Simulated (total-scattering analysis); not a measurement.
# Coordination and bond angles in liquid B₂O₃

70 atoms of liquid B₂O₃ at 1500 K were simulated by ab initio molecular dynamics, DFT, PBE, plane waves, PAW, Langevin thermostat, no spin, fixed volume, run in the unnamed code. The density is 1.71 g/cm³. All curves are averages over 0.7 ps. That is long enough for bond lengths and angles, too short for slow changes of the network. It starts from the last frame of a classical run.

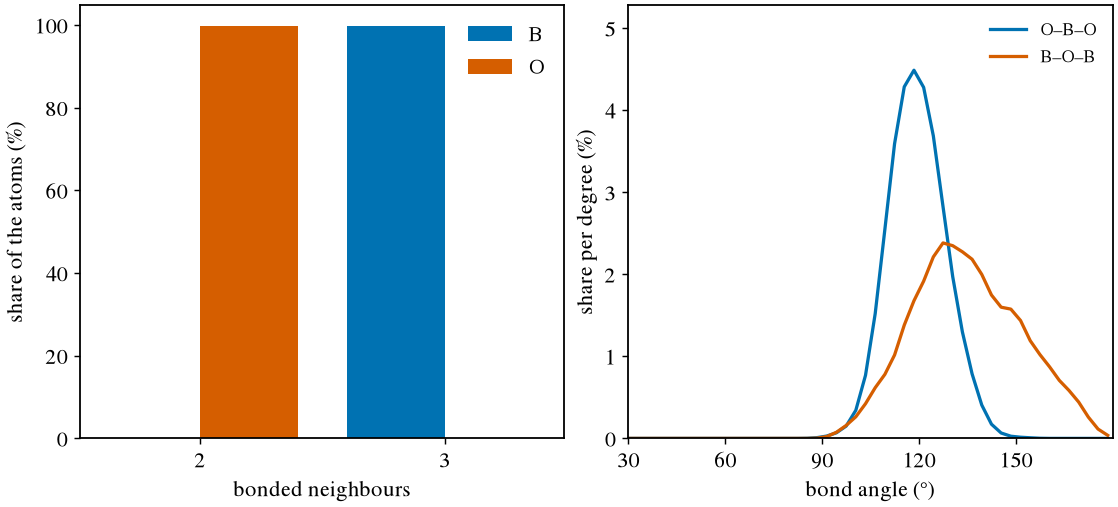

Two atoms count as bonded up to 1.76 Å for B–O, the first minimum of their pair function; no other pairs are counted. Nearly all B atoms have three neighbours. Nearly all O atoms have two neighbours. The O–B–O angle is most often about 118°, near the 120° in a flat triangle. The B–O–B angle is most common between 124° and 140°, the angle at the corner that two polyhedra share.

Run time: 62 min on 4 threads of Arm Neoverse V2, shared host (unnamed code, dynamics of 986 steps, PBE, B2O3, 70 atoms, k-mesh 1×1×1, cutoff 420 eV).
